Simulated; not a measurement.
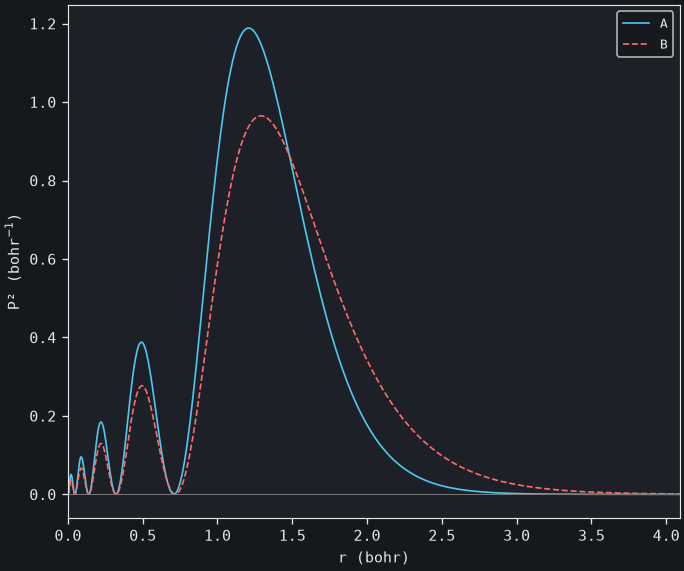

Two charge states of californium were computed: Cf in [Rn] 5f10 7s2 (open shells shared over both j by 2j + 1); Cf¹⁰⁺ in [Xe] 4f14 5d10 5f6 6s2 6p2 (open shells shared over both j by 2j + 1). The calculation used the in-house radial solver at this level: Dirac Kohn-Sham, BLYP, spin-unpolarised, spherical densities, finite nucleus.

The plot shows P² of the 6p1/2 orbital in both runs (large components where relativistic).

Which curve belongs to which run?

Answer. A is Cf¹⁰⁺ in [Xe] 4f14 5d10 5f6 6s2 6p2 (open shells shared over both j by 2j + 1) (⟨r⟩ = 1.27 bohr, eigenvalue −172.6 eV); B is Cf in [Rn] 5f10 7s2 (open shells shared over both j by 2j + 1) (⟨r⟩ = 1.46 bohr, eigenvalue −33.9 eV). Fewer electrons screen less, so the orbital shrinks.

Run times: of two timed runs behind this, the shorter took 0.21 s of wall time and the longer 3.3 s, on one thread (processor not recorded).
